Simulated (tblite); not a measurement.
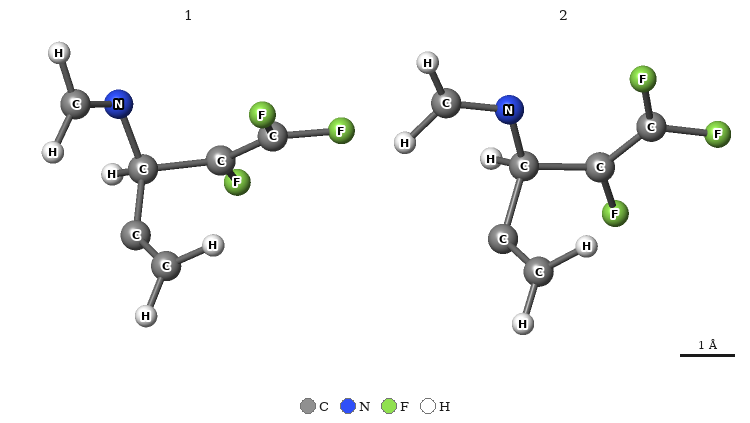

Two geometries of C$_{6}$H$_{5}$F$_{3}$N (multiplicity 2), drawn at one scale. One is the start of a relaxation, the other its converged end. Style: ball-and-stick. Shown at a tilt.

Computed with GFN2-xTB geometry optimisation, gas phase (tblite 0.8.0). 

Which of the two is the end point?

Structure 1 is the relaxed one. An H atom moves most after the best rigid fit: 0.88 Å. By element the largest moves are H 0.88 Å, F 0.76 Å, N 0.61 Å, C 0.30 Å. Near-neighbour distances that change, for instance: C–F 1.373 → 1.326 Å, C–N 1.399 → 1.442 Å, C–C 1.321 → 1.294 Å, C–H 1.124 → 1.101 Å. Among the angles between lasting bonds that change: C–C–C 121.8° → 139.2°, C–C–F 115.6° → 125.8°, N–C–H 126.5° → 117.5°. Groups turn about C–C by about 35°, C–N by about 35°. The energy falls by 0.592 eV in 88 geometry steps. Cost: 0.61 s on 1 thread of Arm Neoverse V1, with other jobs on the host.
